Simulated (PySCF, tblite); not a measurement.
# C₂H₁₁BrSi₄: geometry, infrared bands and NMR shifts

Aim: predict the infrared bands and NMR shifts of C₂H₁₁BrSi₄ (`CC[Si@@H]1[SiH2][SiH2][Si@H]1Br`).

Computed with tblite 0.8.0 and PySCF 2.14.0, with density-fitted response routines of our own, on a single molecule in the gas phase. Atoms count from 0, in the outputs and in this text.

### Step 1. The starting structure

18 atoms, charge 0, multiplicity 1; geometry from: force field or distance geometry start.

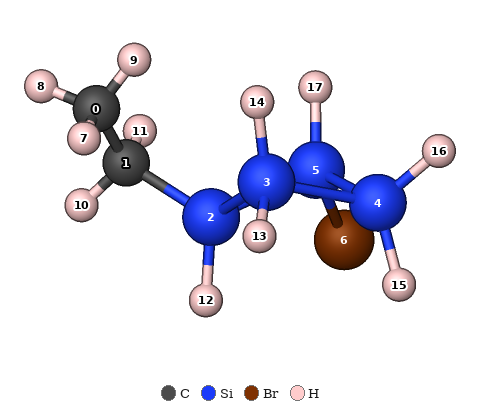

The starting geometry (carbon dark grey, silicon blue, bromine brown, hydrogen pink), atoms numbered; sticks join atoms by distance.

### Step 2. Relaxing the molecule with GFN2-xTB

Job settings and geometry (Å):

```
{"job": {"kind": "relax", "xc": "GFN2-xTB", "basis": "xTB"}, "charge": 0, "multiplicity": 1}
C      2.536500    -0.284000    -0.352900
C      1.683400     0.759600     0.333800
Si    -0.069600     0.256300     0.582100
Si    -0.723600    -1.610700    -0.432500
Si    -2.646600    -0.542000    -0.862100
Si    -1.406300     1.325100    -0.891600
Br    -2.341100     3.111400     0.087100
H      2.515800    -1.241000     0.180100
H      3.588400     0.085200    -0.308600
H      2.280400    -0.413600    -1.413500
H      2.100100     1.031600     1.340700
H      1.699900     1.703600    -0.244100
H     -0.577100     0.394200     1.957900
H     -1.006800    -2.751200     0.449000
H     -0.007400    -1.922100    -1.658400
H     -3.572400    -0.558000     0.298900
H     -3.259000    -0.888600    -2.139800
H     -0.803300     1.550500    -2.202500
```

The run is started by

```sh
$ OMP_NUM_THREADS=1 python probes_run.py task.json out
```

The driver reads the jobs from task.json and runs them one after another.

Log:

```text
step      E/eV     max force
  0    -566.69908    2.315
  1    -566.91585    0.831
  2    -567.00584    0.839
  3    -567.10952    0.821
  4    -567.24161    0.830
  5    -567.33522    0.677
  6    -567.40248    0.562
  7    -567.46401    0.517
  8    -567.51766    0.484
  9    -567.56260    0.501
 10    -567.59217    0.298
 11    -567.60305    0.212
 12    -567.60841    0.179
 13    -567.61369    0.170
 14    -567.61954    0.173
 15    -567.62464    0.158
 16    -567.62852    0.135
 17    -567.63238    0.169
 18    -567.63716    0.207
 19    -567.64232    0.194
 20    -567.64652    0.156
 21    -567.64931    0.132
 22    -567.65153    0.101
 23    -567.65433    0.111
 24    -567.65844    0.161
 25    -567.66372    0.191
 26    -567.66889    0.165
 27    -567.67282    0.203
 28    -567.67583    0.179
 29    -567.67868    0.185
 30    -567.68149    0.193
 31    -567.68399    0.130
 32    -567.68631    0.160
 33    -567.68900    0.174
 34    -567.69218    0.167
 35    -567.69498    0.146
 36    -567.69670    0.091
 37    -567.69778    0.080
 38    -567.69908    0.091
 39    -567.70122    0.149
 40    -567.70437    0.172
 41    -567.70817    0.196
 42    -567.71233    0.183
 43    -567.71658    0.158
 44    -567.72029    0.142
 45    -567.72351    0.147
 46    -567.72652    0.129
 47    -567.72969    0.194
 48    -567.73384    0.265
 49    -567.73912    0.283
 50    -567.74422    0.200
 51    -567.74777    0.108
 52    -567.74991    0.114
 53    -567.75034    0.139
 54    -567.75354    0.141
 55    -567.75583    0.121
 56    -567.75867    0.090
 57    -567.76077    0.095
 58    -567.76283    0.113
 59    -567.76517    0.126
 60    -567.76782    0.125
 61    -567.77038    0.111
 62    -567.77280    0.141
 63    -567.77498    0.163
 64    -567.77676    0.112
 65    -567.77847    0.093
 66    -567.77970    0.078
 67    -567.78099    0.073
 68    -567.78230    0.096
 69    -567.78399    0.106
 70    -567.78617    0.100
 71    -567.78845    0.114
 72    -567.79033    0.108
 73    -567.79167    0.080
 74    -567.79283    0.109
 75    -567.79441    0.158
 76    -567.79680    0.171
 77    -567.80035    0.181
 78    -567.80385    0.142
 79    -567.80627    0.122
 80    -567.80813    0.129
 81    -567.80967    0.112
 82    -567.81131    0.189
 83    -567.81288    0.119
 84    -567.81467    0.098
 85    -567.81666    0.086
 86    -567.81760    0.093
 87    -567.81869    0.096
 88    -567.81965    0.085
 89    -567.82093    0.098
 90    -567.82218    0.100
 91    -567.82338    0.076
 92    -567.82453    0.084
 93    -567.82587    0.099
 94    -567.82741    0.106
 95    -567.82866    0.098
 96    -567.82934    0.079
 97    -567.82998    0.061
 98    -567.83046    0.053
 99    -567.83100    0.054
100    -567.83164    0.073
101    -567.83239    0.075
102    -567.83318    0.075
103    -567.83414    0.084
104    -567.83531    0.076
105    -567.83652    0.070
106    -567.83751    0.078
107    -567.83819    0.086
108    -567.83869    0.083
109    -567.83922    0.069
110    -567.83984    0.052
111    -567.84048    0.042
112    -567.84092    0.039
113    -567.84135    0.043
114    -567.84173    0.040
115    -567.84206    0.041
116    -567.84239    0.041
117    -567.84273    0.047
118    -567.84312    0.048
119    -567.84351    0.032
120    -567.84388    0.058
121    -567.84420    0.037
122    -567.84456    0.049
123    -567.84493    0.038
124    -567.84518    0.025
125    -567.84532    0.030
126    -567.84554    0.042
127    -567.84579    0.049
128    -567.84617    0.047
129    -567.84654    0.039
130    -567.84684    0.035
131    -567.84709    0.037
132    -567.84738    0.043
133    -567.84777    0.056
134    -567.84828    0.064
135    -567.84896    0.076
136    -567.84992    0.079
137    -567.85113    0.086
138    -567.85243    0.073
139    -567.85341    0.077
140    -567.85402    0.099
141    -567.85485    0.071
142    -567.85573    0.064
143    -567.85645    0.065
144    -567.85751    0.063
145    -567.85838    0.062
146    -567.85963    0.102
147    -567.86044    0.137
148    -567.86363    0.118
149    -567.86719    0.147
150    -567.87367    0.153
151    -567.87556    0.116
152    -567.87698    0.138
153    -567.87808    0.131
154    -567.87879    0.084
155    -567.88021    0.088
156    -567.88148    0.085
157    -567.88339    0.084
158    -567.88447    0.083
159    -567.88546    0.110
160    -567.88654    0.103
161    -567.88784    0.085
162    -567.88878    0.058
163    -567.88940    0.055
164    -567.88990    0.041
165    -567.89015    0.041
166    -567.89035    0.043
167    -567.89055    0.033
168    -567.89076    0.036
169    -567.89092    0.033
170    -567.89108    0.025
171    -567.89127    0.025
172    -567.89142    0.028
173    -567.89156    0.033
174    -567.89170    0.026
175    -567.89183    0.021
176    -567.89192    0.015
177    -567.89196    0.013
178    -567.89198    0.011
179    -567.89201    0.010
```

The steps of the relaxation: (not every step is listed)

```
step  energy from step 0 (eV)  largest force (eV/Å)
   0                   0.0000                2.3151
   1                  -0.2168                0.8309
   2                  -0.3068                0.8389
   3                  -0.4104                0.8207
   4                  -0.5425                0.8304
   5                  -0.6361                0.6767
   6                  -0.7034                0.5624
   7                  -0.7649                0.5169
   8                  -0.8186                0.4843
  24                  -0.9594                0.1612
  40                  -1.0053                0.1724
  56                  -1.0596                0.0896
  72                  -1.0913                0.1077
  88                  -1.1206                0.0846
 104                  -1.1362                0.0763
 120                  -1.1448                0.0583
 136                  -1.1508                0.0789
 152                  -1.1779                0.1377
 168                  -1.1917                0.0362
 174                  -1.1926                0.0257
 175                  -1.1928                0.0207
 176                  -1.1928                0.0149
 177                  -1.1929                0.0132
 178                  -1.1929                0.0106
 179                  -1.1929                0.0100
```

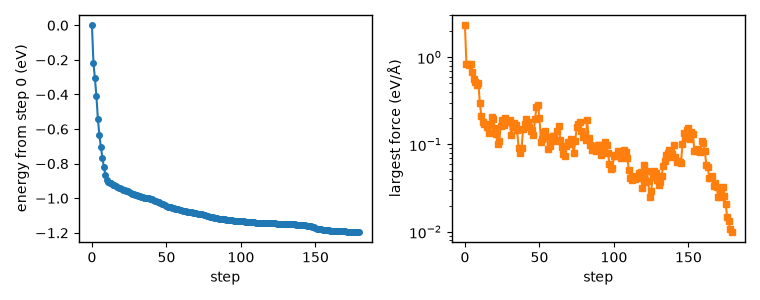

Energy and force, step by step.

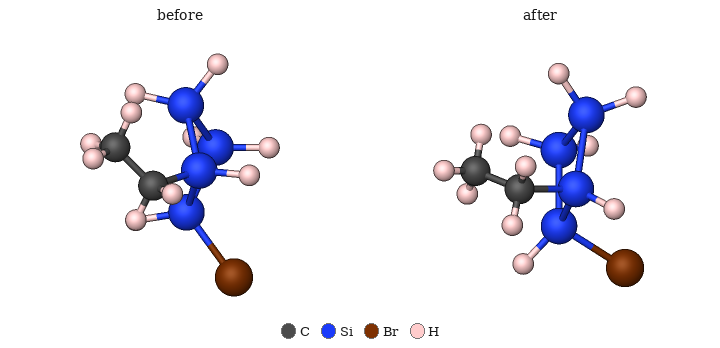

The geometry before (left) and after (right).

Close pairs (by a distance rule), those that changed most:

```
   bond  before (Å)  after (Å)  change (Å)
Si2–Si3       2.223      2.376      +0.152
Si4–Si5       2.242      2.367      +0.126
Si3–Si4       2.242      2.362      +0.121
Si2–Si5       2.259      2.375      +0.117
 C1–Si2       1.841      1.911      +0.070
Si5–Br6       2.241      2.282      +0.041
 C1–H10       1.123      1.091      -0.032
  C0–H8       1.116      1.089      -0.027
```

The next job starts from the end point, and lists it.

### Step 3. Infrared spectrum with GFN2-xTB

Job settings and geometry (Å):

```
{"job": {"kind": "ir", "xc": "GFN2-xTB", "basis": "xTB"}, "charge": 0, "multiplicity": 1}
C      2.078256     0.013825    -1.029625
C      1.886180     0.538506     0.385821
Si     0.062410     0.457939     0.950420
Si    -0.920190    -1.661440     0.518190
Si    -2.077822    -0.776226    -1.341186
Si    -1.342147     1.387741    -0.724314
Br    -3.068796     2.493680     0.277233
H      1.742707    -1.019134    -1.110162
H      3.127273     0.048950    -1.320106
H      1.513547     0.610302    -1.745640
H      2.501907    -0.047717     1.069519
H      2.259321     1.562478     0.440058
H      0.052456     1.042817     2.303353
H     -1.783997    -2.179005     1.584324
H      0.000134    -2.772979     0.238826
H     -3.526463    -0.967420    -1.446946
H     -1.559870    -1.168527    -2.659456
H     -0.953666     2.442529    -1.666726
```

Log:

```text
mode    cm-1     km/mol
  1      34.3      1.93
  2      55.5      2.15
  3      64.7      1.50
  4      86.0      4.14
  5     113.8      1.30
  6     127.6      1.58
  7     230.8      0.70
  8     239.6      0.22
  9     283.5     31.67
 10     291.7      1.09
 11     306.6      0.23
 12     347.5      7.13
 13     355.3      0.95
 14     369.8      2.76
 15     376.4      1.11
 16     384.2     13.89
 17     427.9     12.50
 18     446.3      3.97
 19     475.7      0.75
 20     515.3     84.04
 21     570.7    471.28
 22     598.0    383.38
 23     610.8     51.19
 24     680.7    245.77
 25     709.9     77.14
 26     727.5     61.12
 27     808.4    244.14
 28     833.8    238.51
 29     970.5     11.45
 30    1018.4      5.03
 31    1079.5      6.61
 32    1243.8      3.24
 33    1285.5      3.47
 34    1425.0      4.68
 35    1491.7      1.22
 36    1509.0      4.97
 37    1519.0      5.88
 38    2135.4    198.75
 39    2168.0     52.32
 40    2175.9    481.75
 41    2186.5    291.87
 42    2206.9    308.40
 43    2221.4    298.06
 44    2963.9     24.08
 45    2981.4     11.52
 46    3003.9     70.88
 47    3010.3     56.24
 48    3022.2     14.78
```

The strongest bands and the atoms that carry them (share of the mass-weighted mode):

```
cm⁻¹  km/mol                                   atoms
 571   471.3  H17 17 %, H15 15 %, H12 14 %, H16 14 %
 598   383.4  H12 23 %, H16 22 %, H15 16 %, H13 15 %
 681   245.8                                H17 83 %
 808   244.1  H16 34 %, H15 34 %, H14 14 %, H13 13 %
2176   481.8                      H16 49 %, H14 38 %
2186   291.9                                H17 87 %
2207   308.4                                H13 89 %
2221   298.1                                H15 93 %
```

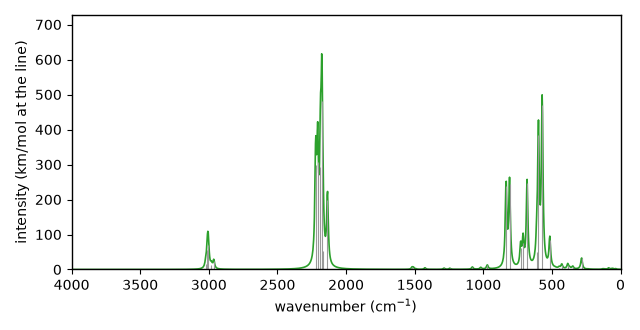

The infrared spectrum from these modes, unscaled. Lines are broadened to a width of 14 cm⁻¹ (Lorentzian).

### Step 4. Nuclear shieldings: PBE0/pcSseg-1

Same as in step 3 but for these lines:

```diff
@@ -1,2 +1,2 @@
-{"job": {"kind": "ir", "xc": "GFN2-xTB", "basis": "xTB"}, "charge": 0, "multiplicity": 1}
+{"job": {"kind": "nmr", "xc": "PBE0", "basis": "pcSseg-1"}, "charge": 0, "multiplicity": 1}
 C      2.078256     0.013825    -1.029625
```

Level: GIAO PBE0/pcSseg-1 NMR shielding, non-relativistic, gas phase.

Log:

```text
coarse grid: 70536 points
cycle   1  E = -3813.7486007279  dE = -9.360e-01  |g| = 7.532e-01  |ddm| = 4.008e+00
cycle   2  E = -3813.7392017011  dE =  9.399e-03  |g| = 5.013e-01  |ddm| = 8.867e-01
cycle   3  E = -3813.7839831835  dE = -4.478e-02  |g| = 1.828e-01  |ddm| = 6.948e-01
cycle   4  E = -3813.7933313212  dE = -9.348e-03  |g| = 3.039e-02  |ddm| = 2.301e-01
cycle   5  E = -3813.7934528039  dE = -1.215e-04  |g| = 5.890e-03  |ddm| = 3.407e-02
cycle   6  E = -3813.7934609135  dE = -8.110e-06  |g| = 1.338e-03  |ddm| = 7.332e-03
final grid: 142288 points
cycle   7  E = -3813.7934575278  dE =  8.115e-08  |g| = 1.523e-03  |ddm| = 3.703e-03
cycle   8  E = -3813.7934572697  dE =  2.580e-07  |g| = 1.809e-03  |ddm| = 3.425e-03
cycle   9  E = -3813.7934581247  dE = -8.550e-07  |g| = 1.066e-04  |ddm| = 1.964e-03
cycle  10  E = -3813.7934581265  dE = -1.811e-09  |g| = 1.858e-05  |ddm| = 1.526e-04
cycle  11  E = -3813.7934581266  dE = -1.119e-10  |g| = 2.348e-06  |ddm| = 3.957e-05
converged SCF energy = -3813.7934581266

GIAO shielding tensors (ppm)
atom      isotropic    diamagn.    paramagn.     s11        s22        s33       span
  0 C      172.304     249.172     -76.868    163.340    167.277    186.293     22.954
  1 C      177.653     252.425     -74.772    174.377    178.016    180.566      6.189
  2 Si     363.481     880.661    -517.180    315.000    361.772    413.672     98.672
  3 Si     451.682     880.524    -428.842    417.231    439.513    498.301     81.070
  4 Si     430.157     880.206    -450.049    375.050    427.757    487.664    112.613
  5 Si     335.781     878.240    -542.459    254.917    367.313    385.112    130.195
  6 Br    2845.179    3124.256    -279.076   2745.528   2854.057   2935.953    190.425
  7 H       30.611      31.517      -0.906     25.898     30.853     35.083      9.184
  8 H       30.124      28.389       1.735     24.713     27.188     38.472     13.758
  9 H       31.014      31.470      -0.456     26.516     30.968     35.557      9.042
 10 H       30.741      30.928      -0.187     26.094     28.242     37.887     11.793
 11 H       30.532      30.804      -0.272     26.002     28.339     37.256     11.254
 12 H       26.603      29.956      -3.353     23.167     25.289     31.354      8.187
 13 H       27.485      29.298      -1.813     24.250     24.784     33.421      9.171
 14 H       27.628      29.470      -1.842     24.182     25.419     33.283      9.101
 15 H       27.448      28.973      -1.526     23.433     25.482     33.428      9.995
 16 H       27.372      29.220      -1.848     24.670     24.882     32.565      7.895
 17 H       25.152      28.874      -3.723     20.060     25.014     30.381     10.321
```

Wall time 1.9 min (1 thread of Arm Neoverse N1, shared host); peak memory 1 GiB.

Shifts follow as δ = σ(reference) − σ, with reference shieldings (ppm) from runs at the same level and on the same kind of geometry: ¹H TMS 31.72, ¹³C TMS 186.9, ²⁹Si TMS 349.2, ⁷⁹Br HBr 2622. The references are single molecules in the gas phase. Atoms listed in one row are averaged.

```
     atoms                                                     environment  σ (ppm)  δ (ppm)  δ scaled to CDCl3
        C0                                                   methyl carbon    172.3     14.6               12.4
        C1                                            sp3 CH2 bonded to Si    177.7      9.3                7.1
       H17  hydrogen on a silicon bonded to Br, 2 Si, in a 4-membered ring    25.15     6.57                  –
       H12   hydrogen on a silicon bonded to C, 2 Si, in a 4-membered ring    26.60     5.11                  –
       H16      hydrogen on a silicon bonded to 2 Si, in a 4-membered ring    27.37     4.34                  –
       H15      hydrogen on a silicon bonded to 2 Si, in a 4-membered ring    27.45     4.27                  –
       H13      hydrogen on a silicon bonded to 2 Si, in a 4-membered ring    27.48     4.23                  –
       H14      hydrogen on a silicon bonded to 2 Si, in a 4-membered ring    27.63     4.09                  –
       H11                             hydrogen on an sp3 CH2 bonded to Si    30.53     1.18               1.22
H7, H8, H9                                     hydrogen on a methyl carbon    30.58     1.13               1.17
       H10                             hydrogen on an sp3 CH2 bonded to Si    30.74     0.98               1.03
       Si5             silicon bonded to Br, 2 Si, H, in a 4-membered ring    335.8     13.4                  –
       Si2              silicon bonded to C, 2 Si, H, in a 4-membered ring    363.5    -14.3                  –
       Si4               silicon bonded to 2 Si, 2 H, in a 4-membered ring    430.2    -81.0                  –
       Si3               silicon bonded to 2 Si, 2 H, in a 4-membered ring    451.7   -102.5                  –
       Br6                                            bromine bonded to Si     2845     -223                  –
```

The scaled column applies a straight-line fit of computed shieldings to shifts measured in CDCl3, with any fitted terms for Cl, Br or S neighbours (root-mean-square error 0.16 ppm for H, 1.9 ppm for C).

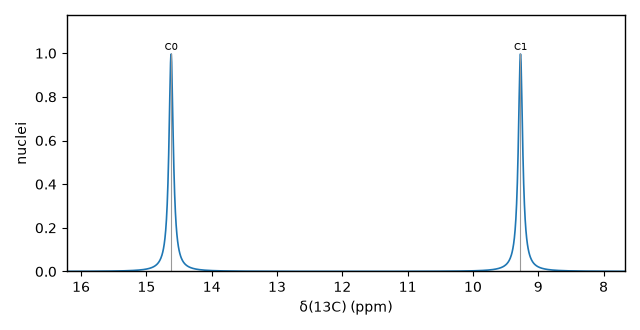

¹³C lines at the computed shifts, without couplings. Lines are broadened to a width of 0.08 ppm (Lorentzian).

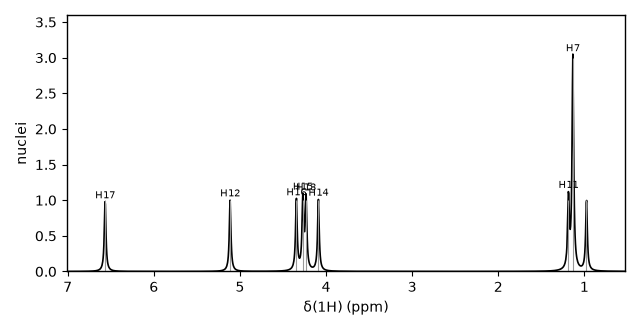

¹H lines at the computed shifts, without couplings. Lines are broadened to a width of 0.02 ppm (Lorentzian).

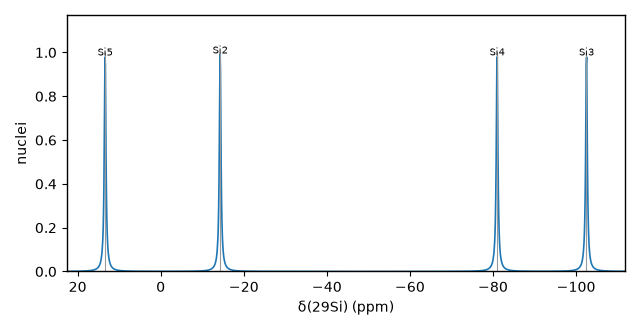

²⁹Si lines at the computed shifts, without couplings. Lines are broadened to a width of 0.46 ppm (Lorentzian).

The run also stored atomic charges by several schemes (e):

```
atoms  Mulliken    IAO  Hirshfeld  ESP fit
   C0     -0.31  -0.41      -0.12    -0.19
   C1     -0.54  -0.51      -0.15     0.00
  Si2      0.16   0.34       0.19     0.20
  Si3      0.05   0.14       0.15    -0.01
  Si4      0.08   0.16       0.14     0.18
  Si5      0.26   0.28       0.16    -0.05
  Br6     -0.37  -0.28      -0.15    -0.17
```

ESP fit charges:

C0 -0.19; C1 0.00; Si2 0.20; Si3 -0.01; Si4 0.18; Si5 -0.05; Br6 -0.17; H7 0.04; H8 0.06; H9 0.07; H10 0.02; H11 0.02; H12 -0.08; H13 -0.02; H14 -0.02; H15 -0.04; H16 -0.06; H17 0.03

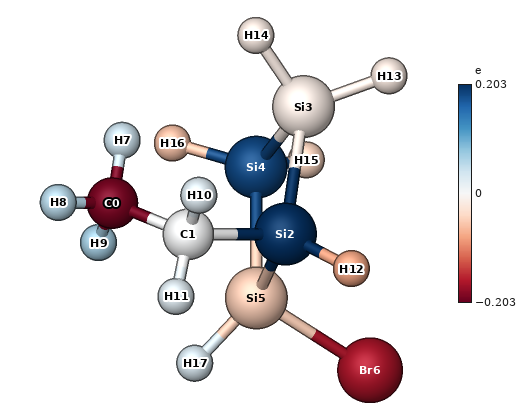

ESP fit charges, as colours on the atoms.

Mayer bond orders: C0–C1 1.05, C1–Si2 0.89, Si2–Si3 0.86, Si3–Si4 0.85, Si4–Si5 0.83, Si5–Br6 0.86, Si5–Si2 0.84.

Ring of atoms Si2, Si3, Si4, Si5: NICS(0) 2.1, NICS(1) -0.8, NICS(1)zz 4.3 ppm (means of both faces).

The fields below are evaluated on a grid from the run's orbitals.

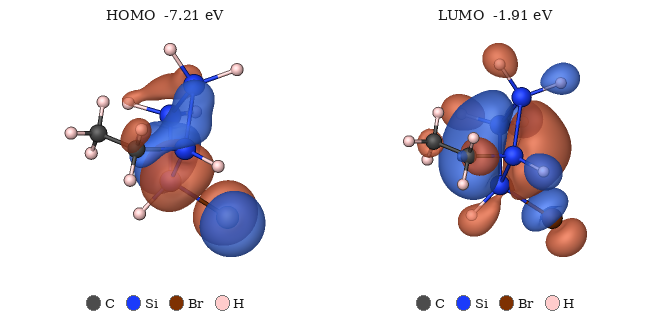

Frontier orbitals at PBE0/pcSseg-1; each surface holds 70 % of the orbital's density, blue and red mark the sign.

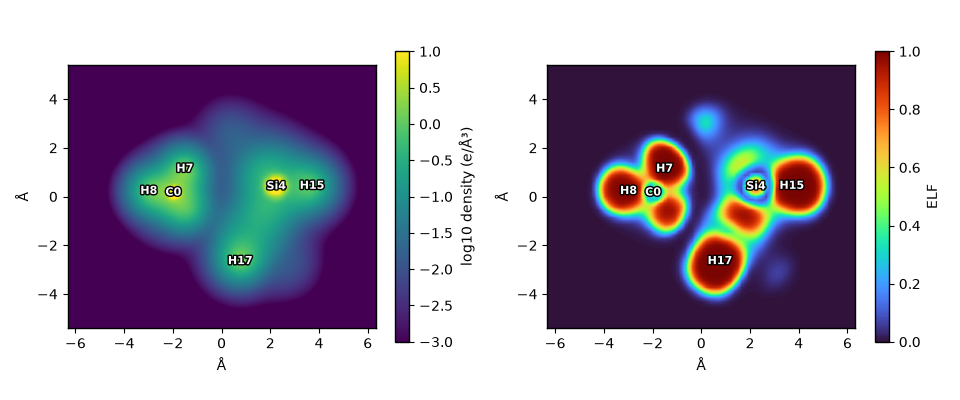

Density (left) and ELF (right) in a plane through or near 6 of the atoms.

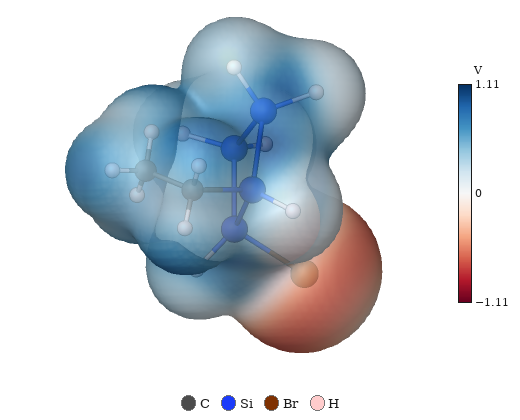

Electrostatic potential on the surface of density 0.002 e/bohr³; red is low, blue high. It runs from -0.70 V near Br6 to 1.11 V near H9.

### Step 5. Outcome

```
                                                              quantity                                                     value
                             strongest single infrared mode (GFN2-xTB)                                     2176 cm⁻¹, 482 km/mol
                                          zero-point energy (GFN2-xTB)                                             72.5 kcal/mol
                                ¹³C shifts against TMS (PBE0/pcSseg-1)                                             14.6, 9.3 ppm
¹H shifts against TMS (PBE0/pcSseg-1, means over atoms taken as alike)  6.57, 5.11, 4.34, 4.27, 4.23, 4.09, 1.18, 1.13, 0.98 ppm
                               ²⁹Si shifts against TMS (PBE0/pcSseg-1)                            13.4, -14.3, -81.0, -102.5 ppm
                               ⁷⁹Br shifts against HBr (PBE0/pcSseg-1)                                                  -223 ppm
                                 surface potential, least and greatest                                        -0.70 V and 1.11 V
```

The optimisation took 179 steps and gained 1.193 eV; among the close pairs (by a distance rule), Si2–Si3 changed most, from 2.223 to 2.376 Å. No mode is imaginary among the 48: a minimum at this level. The strongest single mode, at 2176 cm⁻¹, moves mainly H16 and H14. GFN2-xTB is a fitted tight-binding method: band positions and strengths are rough. Its intensities can rank the bands wrongly. At PBE0/pcSseg-1: The widest tensor belongs to Br6: span 190 ppm, with a paramagnetic part of -279 ppm. At PBE0/pcSseg-1, counted by nearest atom on the grid, the HOMO lies on Br6 33 %; Si2, Si5 about 17 % each, the LUMO on Si5 20 %; Si2, Si4 about 10 % each. Spin-orbit coupling is left out, which matters for shieldings and couplings at and beside the heavy atoms.
